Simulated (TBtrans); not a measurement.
# Eigenchannels: Ru chain with one S atom in line

The transmission of a Ru chain with one S atom in line is taken apart here into eigenchannels, independent ways through the junction (PBE in SIESTA and TBtrans, SZP basis). They are numbered by size at each energy, so that one number can stand for different waves at different energies. Both spins are treated alike.

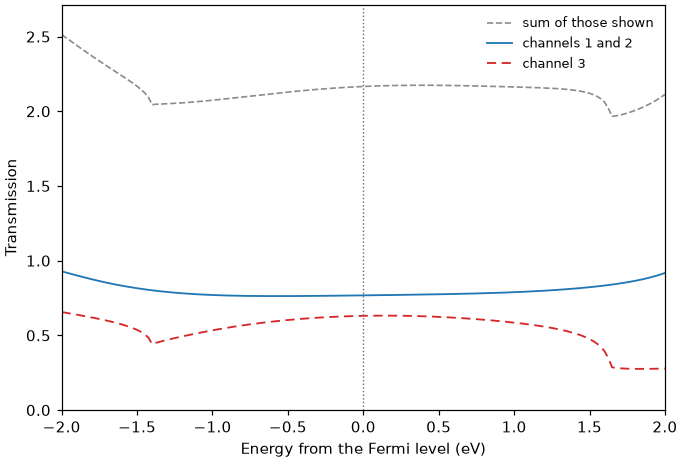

At the Fermi level channel 1, channel 2 and channel 3 pass 0.77, 0.77 and 0.63 of an electron wave for each spin. The leads are straight, evenly spaced chains, which a free chain of such atoms needn't be.

Unless a measurement is named, the values are calculated.

Measured cost: 1.4 s on 4 MPI ranks of Arm Neoverse V2, shared host (TBtrans, transmission, PBE, Ru12S, 13 atoms, k-mesh 1×1×2, basis SZP, transverse mesh 1×1). The earlier runs whose files it reads are not counted.
